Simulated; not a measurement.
# 1T-MnSeTe bilayer (like faces together) in a perpendicular field

Wanted: the out-of-plane response of the 1T-MnSeTe bilayer (like faces together). A positive field points along +c.

Calculated with an electronic-structure code; plane-wave DFT, PBE-D3(BJ), built-in PAW, in the first sound run; inputs show where later runs differ.

### Step 1. Starting point

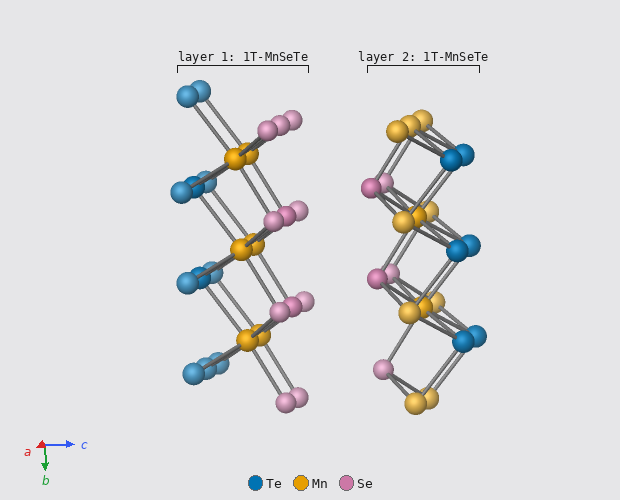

The cell as given, from the side, with the c axis across the page (tellurium blue, manganese orange, selenium pink). 1×2×1 cells are drawn. Some periodic images of atoms are drawn too.

The cell holds 6 atoms: 2 Te, 2 Mn and 2 Se. Its edges and angles: a = 3.637 Å, b = 3.637 Å, c = 48.841 Å, α = 90.0°, β = 90.0°, γ = 120.0°. Regions: layer 1: 1T-MnSeTe, 3 atoms (1 Te, 1 Mn and 1 Se); layer 2: 1T-MnSeTe, 3 atoms (1 Te, 1 Mn and 1 Se). Vacuum lies along c.

### Step 2. Relaxation

The starting cell is a guess, so the in-plane lattice and the atoms are relaxed first, with the slab cut off from its images along the normal.

input.yaml

```yaml
crystal:
  lattice:
    - [3.6372765, 0.0, 0.0]
    - [-1.81863825, 3.1499738496, 0.0]
    - [0.0, 0.0, 48.84051466]
  atoms:
    - { symbol: Te, position: [0.6666666667, 0.3333333333, 0.4084723541] }
    - { symbol: Mn, position: [0.0, 0.0, 0.4416002732], spin: 4.0 }
    - { symbol: Se, position: [0.3333333333, 0.6666666667, 0.4682640527] }
    - { symbol: Te, position: [0.0, 0.0, 0.5915276459] }
    - { symbol: Mn, position: [0.3333333333, 0.6666666667, 0.5583997268], spin: 4.0 }
    - { symbol: Se, position: [0.6666666667, 0.3333333333, 0.5317359473] }
  periodic: [true, true, false]
magnetization:
  spin_polarized: true
kpoints:
  mp_grid: { grid: [12, 12, 1] }
hamiltonian:
  xc: pbe
  dispersion: d3bj
scf:
  occupations: { method: fermi_dirac, width: 0.05 }
  convergence: { dr2_threshold: 1.0e-09 }
relax:
  f_tol: 0.004
  max_steps: 90
  cell: {}
output:
  write_potential: true
  write_density: true
  volumetric_format: npy
```

Started as:

```
dft run input.yaml --threads 4 --pin off --max-ram 12288MiB --backend cpu --events-out ev --progress --plain --runs-dir out
```

Numbers of over 12 decimals in the logs are rounded to 6 here.

The program printed:

```text
Warning: relax.cell: scf.convergence.dr2_threshold = 1e-9 eV is looser than the 1.67250605576e-10 eV advised for a relaxation that steers and ends on the stress (1e-10 eV for each atom of the cell: 6, times the square of relax.cell.stress_2d_tol = 0.05 N/m over 18.9 Å (the atoms' height at the walk's start and 5 Å past either face), 2.640e-2 GPa, over a crystal's default 0.05). What an SCF threshold leaves in a stress goes as its square root, and in the free energy as the threshold itself, and one threshold admits the most on a small cell: [figures from the program's tests cut] Set scf.convergence.dr2_threshold to 1.67250605576e-10 eV or tighter. [rest of the remark cut]
Engine: dft, x86_64-unknown-linux-gnu
Pseudopotentials: kind: paw
Pseudopotential: Te, paw, valence charge 16, recommended cutoff 420 eV (normal), Te.paw
Pseudopotential: Mn, paw, valence charge 15, recommended cutoff 420 eV (normal), Mn.paw
Pseudopotential: Se, paw, valence charge 16, recommended cutoff 420 eV (normal), Se.paw
Functional definition: PBE
  parameter kappa = 0.804
  parameter beta = 0.066725
  exchange = pbe_x(kappa = kappa, mu = beta*pi^2/3)
  correlation = pbe_c(beta = beta)
Crystal: 6 atoms, lattice volume = 559.582 Å³
Basis set: ecut = 420 eV, 10807 PW (Γ), exchange–correlation on 50×50×720 points (8 copies of the dense FFT grid, shifted against one another)
Bands: 62, of which v1, the nominal top of the filled ones, is band 47 counted from 1 (46 counted from 0)
Symmetry: 6 space group operations
Space group: P3m1 (ITA 156), of the structure as read, at distance tolerance 8.2e-5 Å
Magnetic group: BNS 156.49 (UNI 1279), of the structure as read, at distance tolerance 8.2e-5 Å
k-points: 19 of 144 (time reversal used)
Non-local potential: Te, projectors of the file, l = 0: 2, l = 1: 2, l = 2: 2, l = 3: 2
Non-local potential: Mn, projectors of the file, l = 0: 3, l = 1: 2, l = 2: 3, l = 3: 1
Non-local potential: Se, projectors of the file, l = 0: 2, l = 1: 2, l = 2: 3, l = 3: 1
PAW form: soft (Blöchl's): semilocal exchange-correlation on the pseudo side does not see the compensation charge
PAW one-centre angular grid: Te, 590 points (default); XC on 64 Gauss nodes
PAW one-centre angular grid: Mn, 590 points (default); XC on 64 Gauss nodes
PAW one-centre angular grid: Se, 590 points (default); XC on 64 Gauss nodes
Initial density: superposition of atomic densities (neutral atoms: chi_scale 0, normalization atom)
Starting moments: Σ|m| = 8 μB on 2 of 6 sites
Initial wavefunctions: pseudopotential atomic-orbital guess
Functional: x = pbe(κ = 0.804, μ = 0.219515), c = pbe(β = 0.066725)
SCF iter   1: F=—  HF=-32698.856770 eV  |F-HF|=—  |Δ(HF+E_count)|=         —  Δρ=1.26e-2 (↑1.26e-2 ↓9.42e-3)  dr2=2.98e0  dr2_m=3.86e-1  M=6.227 μB ∫|m|=7.977 μB  β_m=0.30  ethr=3.10e-3  ⟨swp⟩=15.7  Hψ=14917  notcnv=0  defer=32
Mixer restart at iter 1: flushing history
preconditioner: auto → LDOS  [metal: Δε(μ)=0.021 eV  Ē_g=9.169 eV  σ=0.050 eV  W_gap=0.10  n_scr=60 (ndim 8)  ℏωp=9.7 eV  f_vac=0.733  D(μ)=1.69/eV (n_scr^D=10)]
spin=Collinear: LDOS preconditioning applied to the charge; magnetization (m = ρ↑ − ρ↓) channel mixes plain (no charge-response kernel on spin).
SCF iter   2: F=—  HF=-32698.901095 eV  |F-HF|=—  |Δ(HF+E_count)|=   4.43e-2  Δρ=8.50e-3 (↑8.50e-3 ↓7.01e-3)  dr2=7.66e-1  dr2_m=2.20e-1  M=6.190 μB ∫|m|=7.888 μB  β_m=0.50  ethr=3.10e-3  ⟨swp⟩=2.9  Hψ=3835  notcnv=0  defer=218
SCF iter   3: F=—  HF=-32699.404155 eV  |F-HF|=—  |Δ(HF+E_count)|=   5.03e-1  Δρ=5.04e-3 (↑5.04e-3 ↓3.55e-3)  dr2=3.66e-2  dr2_m=8.79e-2  M=6.060 μB ∫|m|=7.583 μB  β_m=0.59  ethr=8.15e-4  ⟨swp⟩=3.8  Hψ=3840  notcnv=0  defer=218
SCF iter   4: F=—  HF=-32699.573765 eV  |F-HF|=—  |Δ(HF+E_count)|=         —  Δρ=5.66e-3 (↑4.39e-3 ↓5.66e-3)  dr2=1.68e-2  dr2_m=1.28e-1  M=5.844 μB ∫|m|=7.031 μB  β_m=0.59  ethr=3.89e-5  ⟨swp⟩=3.9  Hψ=5840  notcnv=0  defer=224
SCF iter   5: F=—  HF=-32699.581635 eV  |F-HF|=—  |Δ(HF+E_count)|=   7.87e-3  Δρ=3.13e-3 (↑3.13e-3 ↓2.62e-3)  dr2=3.91e-3  dr2_m=4.18e-2  M=5.809 μB ∫|m|=6.906 μB  β_m=0.80  ethr=1.79e-5  ⟨swp⟩=3.4  Hψ=5037  notcnv=0  defer=223
SCF iter   6: F=—  HF=-32699.581577 eV  |F-HF|=—  |Δ(HF+E_count)|=   5.78e-5  Δρ=7.71e-4 (↑4.93e-4 ↓7.71e-4)  dr2=9.25e-3  dr2_m=2.21e-4  M=5.755 μB ∫|m|=6.777 μB  β_m=0.70  ethr=4.15e-6  ⟨swp⟩=3.0  Hψ=5297  notcnv=0  defer=223
SCF iter   7: F=—  HF=-32699.580258 eV  |F-HF|=—  |Δ(HF+E_count)|=   1.32e-3  Δρ=1.96e-4 (↑1.96e-4 ↓1.34e-4)  dr2=1.55e-4  dr2_m=1.14e-4  M=5.754 μB ∫|m|=6.760 μB  β_m=0.76  ethr=4.15e-6  ⟨swp⟩=2.8  Hψ=4784  notcnv=0  defer=223
SCF iter   8: F=—  HF=-32699.580387 eV  |F-HF|=—  |Δ(HF+E_count)|=   1.29e-4  Δρ=4.24e-5 (↑2.45e-5 ↓4.24e-5)  dr2=1.45e-5  dr2_m=2.76e-6  M=5.750 μB ∫|m|=6.753 μB  β_m=0.75  ethr=1.65e-7  ⟨swp⟩=3.7  Hψ=5163  notcnv=0  defer=225
SCF iter   9: F=—  HF=-32699.580391 eV  |F-HF|=—  |Δ(HF+E_count)|=   4.42e-6  Δρ=1.55e-5 (↑1.55e-5 ↓1.19e-5)  dr2=5.16e-6  dr2_m=4.89e-7  M=5.750 μB ∫|m|=6.752 μB  β_m=0.74  ethr=1.54e-8  ⟨swp⟩=3.0  Hψ=4528  notcnv=0  defer=225
SCF iter  10: F=—  HF=-32706.255577 eV  |F-HF|=—  |Δ(HF+E_count)|=         —  Δρ=8.73e-2 (↑8.73e-2 ↓8.32e-2)  dr2=1.83e-1  dr2_m=3.73e1  M=0.312 μB ∫|m|=5.913 μB  β_m=1.00  ethr=5.49e-9  ⟨swp⟩=3.1  Hψ=3935  notcnv=0  defer=225
Mixer restart at iter 10: flushing history
SCF iter  11: F=—  HF=-32699.691075 eV  |F-HF|=—  |Δ(HF+E_count)|=    6.56e0  Δρ=1.35e-2 (↑5.01e-3 ↓1.35e-2)  dr2=4.77e-1  dr2_m=4.25e-1  M=0.140 μB ∫|m|=6.401 μB  β_m=0.74  ethr=5.32e-5  ⟨swp⟩=5.3  Hψ=6502  notcnv=0  defer=225
SCF iter  12: F=—  HF=-32699.590193 eV  |F-HF|=—  |Δ(HF+E_count)|=   1.01e-1  Δρ=5.56e-3 (↑5.56e-3 ↓1.24e-3)  dr2=1.61e-1  dr2_m=3.68e-2  M=0.052 μB ∫|m|=6.491 μB  β_m=0.76  ethr=5.32e-5  ⟨swp⟩=4.9  Hψ=6446  notcnv=0  defer=199
SCF iter  13: F=—  HF=-32699.584420 eV  |F-HF|=—  |Δ(HF+E_count)|=   5.77e-3  Δρ=4.20e-3 (↑8.68e-4 ↓4.20e-3)  dr2=6.21e-2  dr2_m=2.84e-2  M=0.040 μB ∫|m|=6.574 μB  β_m=0.77  ethr=5.32e-5  ⟨swp⟩=3.8  Hψ=5674  notcnv=0  defer=200
SCF iter  14: F=—  HF=-32699.562475 eV  |F-HF|=—  |Δ(HF+E_count)|=   2.19e-2  Δρ=2.67e-4 (↑2.67e-4 ↓2.61e-4)  dr2=3.57e-3  dr2_m=6.42e-5  M=0.005 μB ∫|m|=6.617 μB  β_m=0.64  ethr=5.32e-5  ⟨swp⟩=3.6  Hψ=5409  notcnv=0  defer=203
SCF iter  15: F=—  HF=-32699.561653 eV  |F-HF|=—  |Δ(HF+E_count)|=   8.21e-4  Δρ=1.68e-4 (↑9.71e-5 ↓1.68e-4)  dr2=2.73e-4  dr2_m=7.66e-5  M=-0.000 μB ∫|m|=6.622 μB  β_m=0.72  ethr=3.80e-6  ⟨swp⟩=3.1  Hψ=4483  notcnv=0  defer=202
[...]
SCF iter  12: F=—  HF=-32699.998490 eV  |F-HF|=—  |Δ(HF+E_count)|=   1.23e-5  Δρ=2.56e-7 (↑2.56e-7 ↓1.72e-7)  dr2=1.59e-9  dr2_m=1.32e-11  M=5.939 μB ∫|m|=7.136 μB  β_m=0.69  ethr=1.00e-12  ⟨swp⟩=4.3  Hψ=4906  notcnv=0  defer=51
iter 13 met the thresholds in force, and the SCF goes on: an eigenvalue changes by 2.22 meV, over its tolerance of 0.06 meV (output.eigenvalues, Limitations)
SCF iter  13: F=-32699.998491 eV  HF=-32699.998491 eV  |F-HF|=8.91e-9  |Δ(HF+E_count)|=   1.55e-7  Δρ=1.53e-7 (↑1.53e-7 ↓7.04e-8)  dr2=2.78e-10  dr2_m=1.24e-11  M=5.939 μB ∫|m|=7.136 μB  β_m=0.70  ethr=1.00e-12  ⟨swp⟩=22.2  Hψ=19073  notcnv=0
iter 14 met the thresholds in force, and the SCF goes on: an eigenvalue changes by 1.54 meV, over its tolerance of 0.05 meV (output.eigenvalues, Limitations)
SCF iter  14: F=-32699.998491 eV  HF=-32699.998491 eV  |F-HF|=2.63e-8  |Δ(HF+E_count)|=   1.69e-8  Δρ=4.48e-8 (↑4.48e-8 ↓2.65e-8)  dr2=3.51e-11  dr2_m=8.13e-13  M=5.939 μB ∫|m|=7.136 μB  β_m=1.00  ethr=1.00e-12  ⟨swp⟩=8.6  Hψ=11853  notcnv=0
Mixer restart at iter 14: flushing history
iter 15 met the thresholds in force, and the SCF goes on: an eigenvalue changes by 0.06 meV, over its tolerance of 0.05 meV (output.eigenvalues, Limitations)
SCF iter  15: F=-32699.998491 eV  HF=-32699.998491 eV  |F-HF|=9.31e-10  |Δ(HF+E_count)|=   2.64e-8  Δρ=4.78e-8 (↑4.40e-8 ↓4.78e-8)  dr2=6.49e-11  dr2_m=1.54e-13  M=5.939 μB ∫|m|=7.136 μB  β_m=1.00  ethr=1.00e-12  ⟨swp⟩=9.0  Hψ=11548  notcnv=0  κ⁻¹=1.0e0(r=1)
SCF iter  16: F=-32699.998491 eV  HF=-32699.998491 eV  |F-HF|=2.96e-9  |Δ(HF+E_count)|=  9.82e-11  Δρ=7.28e-8 (↑7.28e-8 ↓7.01e-8)  dr2=1.63e-9  dr2_m=1.52e-12  M=5.939 μB ∫|m|=7.136 μB  β_m=1.00  ethr=1.00e-12  ⟨swp⟩=1.1  Hψ=2358  notcnv=0  κ⁻¹=3.6e-2(r=2)
SCF iter  17: F=-32699.998491 eV  HF=-32699.998491 eV  |F-HF|=3.49e-10  |Δ(HF+E_count)|=  2.22e-10  Δρ=4.25e-8 (↑3.64e-8 ↓4.25e-8)  dr2=7.24e-11  dr2_m=1.45e-13  M=5.939 μB ∫|m|=7.136 μB  ethr=1.00e-12  ⟨swp⟩=5.7  Hψ=9996  notcnv=0
WARN: dispersion: an atom stands within reach of a switch of its C6 between two reference coordination numbers of its element: through that C6 alone, e_disp changes by 0.025 eV or more while the distances to its neighbours run over a stretch of 0.05 Å that contains this geometry (sites counted from 0 in the run's list of atoms or, in a supercell that it derives, in that cell's: here a list of 6) — site 1 (Mn): coordination number 5.705 (about 5.50 to 5.91 with every neighbour 0.05 Å farther or nearer), switch near 5.763 between the references 1.641 (weight 0.98) and 9.885 (weight 0.02), e_disp changing by some 0.21 eV; [rest of the remark cut]
SCF 10 converged in 17 iterations: F = -32699.998491 eV  dr2 = 7.24e-11
relax step  10: F+E_penalty+E_count = -32699.99849055 eV  Δ(F+E_penalty+E_count) = -3.595e-5 eV  max|allowed force component| = 1.638e-3 eV/Å  Δτ_max = 0.0000 Å  P = -0.003 N/m  Ω = 560.441 Å³  fix = [c, alpha, beta]  reactions: c -0.000 N/m  stress off target by 2.56e-3 N/m on what of the cell is left free  SCF on the basis re-selected at this cell (its energy is not comparable with the rows above)  (17 SCF iters)
basis re-selected at this cell: Δ(F+E_penalty+E_count) = -3.595e-5 eV, ΔP = +0.000 N/m vs the last step (what re-selecting the basis moved, of the pressure what is left beyond the Pulay correction that the steps carried, after the strain that the cell walked since its last selection, with what the two solves' SCF thresholds leave and, on support functions, any second-order correction that the steps lacked; it is no m [...]
WARN: The output density's exchange-correlation potential varies sharply where the density is thin. Do not read a vacuum level from v_tot or v_xc, or from such a field of the output density. On a cell that repeats whose density bears no net charge and no dipole along the vacuum's axis use v_es (v_loc + v_h of the components); under efield.dipole_correction with no amplitude use v_es + v_field, which holds any externa [...]
dispersion: the relaxed geometry stands within reach of a switch of an atom's C6, across which e_disp changes (each atom's share, over what another start of this relaxation can change, by strains that relax.cell.fix and crystal.periodic leave, which move a neighbour at the mean distance by 0.05 Å at the most, and each atom moved with its periodic images by 0.025 Å at the most, and none along a coordinate that relax.c [...]
SCF converged after 17 iterations
an eigenvalue changed by more than its tolerance at an iteration that met the thresholds in force, so the SCF went on 3 times, its first undamped step at iteration 14: the last check found none over its tolerance
Magnetization: 5.9393 μB (49.9697 up, 44.0303 down)
Absolute magnetization: 7.1281 μB (∫|ρ↑−ρ↓|, with the PAW one-centre terms)
Spin contamination: 0.4290 ħ² per cell (⟨S²⟩ above its minimum at these occupations)
Per-site moments (μB) at R_I (Å): [(-0.104036, 1.119404), (3.002451, 1.023632), (-0.078347, 1.023632), (-0.106080, 1.119338), (3.042321, 1.025067), (-0.083313, 1.025067)]
Free energy (F): -32699.998491 eV
Harris-Foulkes:  -32699.998491 eV  (|F-HF|=3.49e-10)
Internal energy: -32699.972885 eV  (E = F + TS)
E sigma→0 (E₀):  -32699.985688 eV
Entropy (-TS):   -0.025606 eV (-4.268 meV/atom)
Fermi energy:    -4.492852 eV
--- Per-component energies (eV) ---
  E_band       = -3205.244679
  E_kinetic    = 1201.681765
  E_local      = -612454.564411  (includes V_loc(G=0)·N_el)
  E_nonlocal   = -1321.346254
  E_hartree    = 305493.709817
  E_xc         = -681.970445
  E_vxc        = -692.410700  (∫ρ·V_xc dr)
  E_paw        = -15751.842668  (= ΣΔE_a)
  E_vpaw       = -926.020631  (= ΣTr[D̂ρ^β])
  E_aug_tail   = -0.001556  (compensation charges beyond the density's cutoff)
  E_ewald      = 290816.650232
  E_disp       = -2.289365  (pairwise vdW)
  E_smearing   = -0.025606  (= −TS)
  E_closure    = 0.000000  (closes the sum)
  Σ components = -32699.998491   (vs F -32699.998491, Δ=0.00e0)
--- Forces (eV/Å), atoms counted from 1 ---
  atom   1  Te     0.00000000    -0.00000000     0.00008589
  atom   2  Mn    -0.00000000     0.00000000     0.00073372
  atom   3  Se    -0.00000000     0.00000000    -0.00073442
  atom   4  Te     0.00000000    -0.00000000    -0.00163842
  atom   5  Mn    -0.00000000     0.00000000     0.00144272
  atom   6  Se    -0.00000000     0.00000000     0.00011021
  max |Σ_I F_I| component: 3.07e-7 eV/Å
--- 2D stress c σ (N/m, compression-positive) ---
       -0.002556       0.000000      -0.000000
       -0.000000      -0.002556      -0.000000
       -0.000000      -0.000000      -0.000000
  P = ½ c Tr σ = -0.0026 N/m
--- Band table (eV; the first three rows and the last of 38) ---
  k-point 0 ↑: bands = [... 43 lower, -6.9606, -6.3443, -4.5438, -4.2702, -4.2702, -3.9866, -3.9866, -2.5794, ... 11 higher]
  k-point 1 ↑: bands = [... 43 lower, -6.9260, -6.2048, -5.0878, -4.4483, -4.3816, -4.0805, -4.0759, -3.1228, ... 11 higher]
  k-point 2 ↑: bands = [... 43 lower, -6.9400, -5.9246, -5.7595, -5.3071, -4.6860, -4.5673, -4.3621, -4.0145, ... 11 higher]
  k-point 18 ↓: bands = [... 43 lower, -6.5955, -3.8180, -3.7760, -3.6388, -3.6056, -3.5578, -3.5384, -3.1689, ... 11 higher]
  the weakly bound empty levels are not read free of the cell's end (no_gap_told)
--- Relaxed structure (9 steps of the walk, 6 accepted, 1 SCFs on fresh bases) ---
  F+E_penalty+E_count = -32699.99849055 eV   max|allowed force component| = 1.638e-3 eV/Å   (the final SCF, on the basis selected at the relaxed cell)
  cell:  # Å, volume = 560.4411 Å³
    - [3.640069, 0, 0]
    - [-1.820034, 3.152392, 0]
    - [0, 0, 48.84051466]
  atoms:
    - { symbol: Te, position: [0.666667, 0.333333, 0.410072] }
    - { symbol: Mn, position: [0, 0, 0.445224] }
    - { symbol: Se, position: [0.333333, 0.666667, 0.472242] }
    - { symbol: Te, position: [0, 0, 0.589969] }
    - { symbol: Mn, position: [0.333333, 0.666667, 0.554822] }
    - { symbol: Se, position: [0.666667, 0.333333, 0.527670] }
```

The job ended after 6 min (4 threads of Intel Xeon Platinum 8488C (Sapphire Rapids), shared host; peak memory 2.1 GiB; 23 min of CPU time).

Step by step:

```csv
step,energy less that of the first step (eV),largest force component (eV/Å),volume (Å³)
1,0.0000,0.4507,559.58
2,-0.4093,0.3186,552.28
3,-0.1664,3.5130,553.42
4,-0.4174,0.0516,558.29
5,-0.4171,0.0468,560.96
6,-0.4180,0.0467,560.07
7,-0.4172,0.1469,561.31
8,-0.4181,0.0156,560.34
9,-0.4181,0.0016,560.44
10*,-0.4181,0.0016,560.44
```

Relaxation steps marked * repeat the geometry before them on a plane-wave basis chosen anew for their cell, so energy and pressure can jump there. Relaxation steps 3, 5, 7 were tried and not accepted.

The run keeps the 6 symmetry operations that it works with, so distortions that break them were not tested.

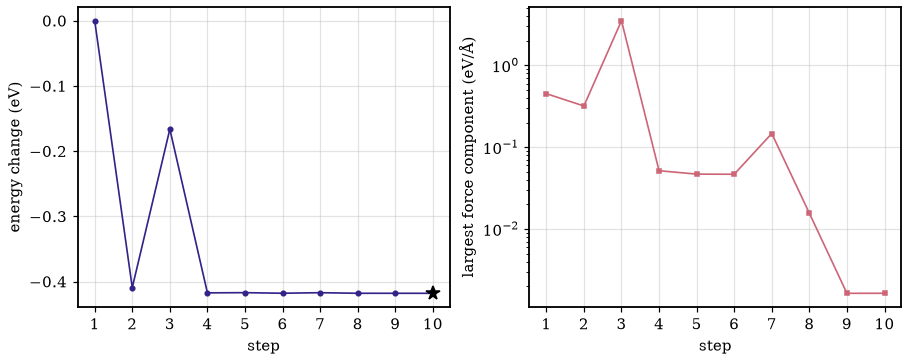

Energy and largest force along the relaxation. Stars mark steps on a basis chosen anew.

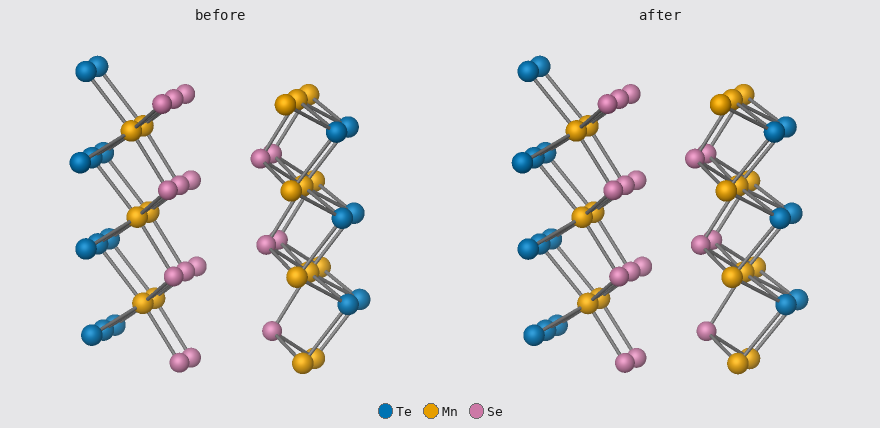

The structure before and after the relaxation, drawn at the same scale.

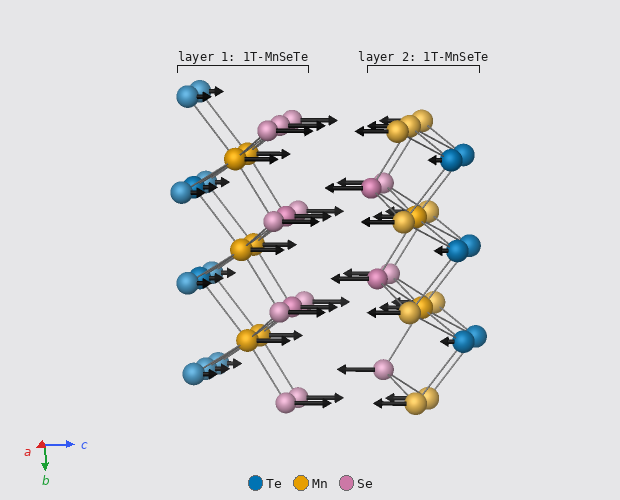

Displacements in the relaxation, exaggerated, measured against the changing cell; the longest in the cell stands for 0.20 Å. 1×2×1 cells are drawn. Some periodic images of atoms are drawn too.

```csv
cell as run,before,after,change
a (Å),3.637,3.640,+0.1 %
b (Å),3.637,3.640,+0.1 %
```

The atoms that moved most (Å, along periodic axes as changes of fractional coordinates times the final cell, across vacuum about the mean position):

```csv
atom,dx,dy,dz,length
Se6,0.000,0.000,-0.199,0.199
Se3,0.000,0.000,0.194,0.194
Mn2,0.000,0.000,0.177,0.177
Mn5,0.000,0.000,-0.175,0.175
Te1,0.000,0.000,0.078,0.078
Te4,0.000,0.000,-0.076,0.076
```

The relaxed structure:

```xyz
6
Lattice="3.6401 0.0000 0.0000 -1.8200 3.1524 0.0000 0.0000 0.0000 48.8405" Properties=species:S:1:pos:R:3
Te    1.8200    1.0508   20.0281
Mn    0.0000    0.0000   21.7450
Se    0.0000    2.1016   23.0646
Te    0.0000    0.0000   28.8144
Mn    0.0000    2.1016   27.0978
Se    1.8200    1.0508   25.7717
```

This step gave:

* energy at zero smearing: -32699.9857 eV
* total moment: 5.939 μB
* site moments: -0.1040, 3.002, -0.07835, -0.1061, 3.042, -0.08331 μB

Site moment by atom:

```csv
atom,site moment (μB)
Te1,-0.10
Mn2,3.00
Se3,-0.08
Te4,-0.11
Mn5,3.04
Se6,-0.08
```

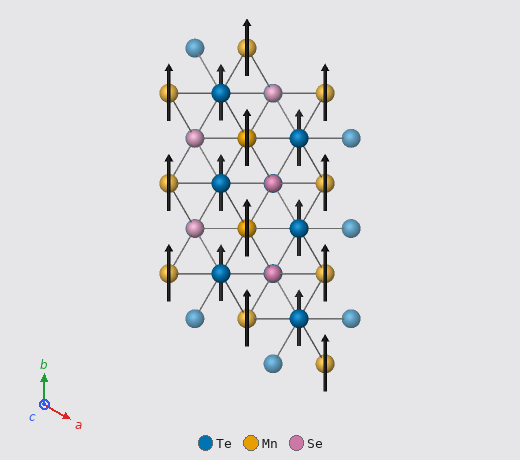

Site moment as arrows, the longest 3.04 μB. Up and down stand for the sign. Arrows give size and sign along the axis of quantisation, drawn up and down the page. 1×2×1 cells are drawn. Some periodic images of atoms are drawn too.

The lattice constant a goes from 3.637 to 3.640 Å.

(Part 1 of 4 ends here.)

[Logs are printed without paths, hosts, clocks, repeated set-up lines and the standing remarks that a program may print on its own settings, such as how far it seeks lower states.]

[Hosts, paths, dates, database ids (printed as entryN), source tags and the programs' standing remarks are cut or masked in the printed files.]

[Maps of the electrostatic potential energy from the program leave out the sawtooth potential of an applied field or a dipole correction, so their vacuum need not be flat; planar profiles and work functions include it.]
